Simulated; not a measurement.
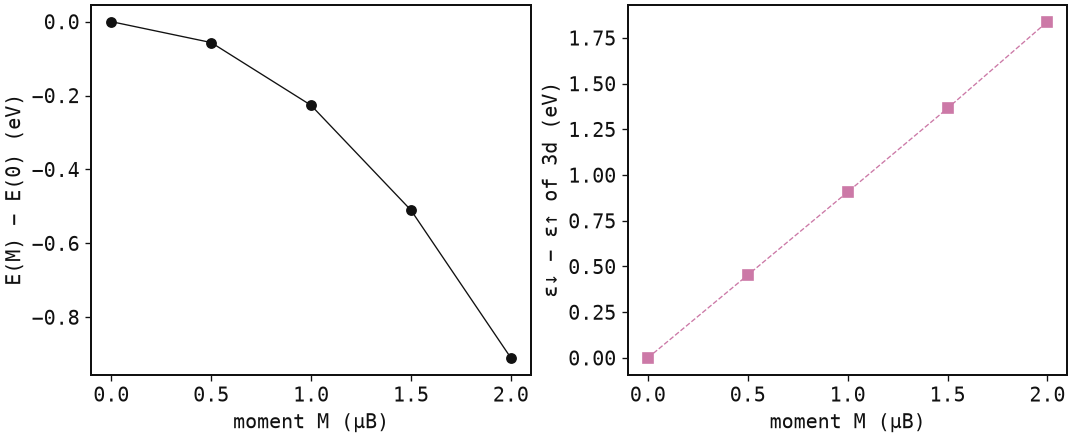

For Ti²⁺ in [Ar] 3d2, the spin moment of the 3d shell is fixed at a series of values. Theory: non-relativistic Kohn-Sham, PBEsol, spin-polarised, spherical densities, point nucleus (computed with the in-house radial solver). The plot shows the energy and the exchange splitting.

What is the spin-polarisation energy, and which exchange integral follows?

Answer. The energy falls with the moment, to −0.910 eV at M = 2 μB, the largest moment run, in line with Hund's first rule (at fractional spins the functional's fractional-spin error adds to the fall). A fit E = −I M²/4 gives an exchange integral I of about 0.91 eV, and the exchange splitting grows nearly in proportion to M, to 1.84 eV (0.92 eV per μB).

Cost: 5 timed runs behind this needed 0.11 s of wall time each, on one thread (processor not recorded).
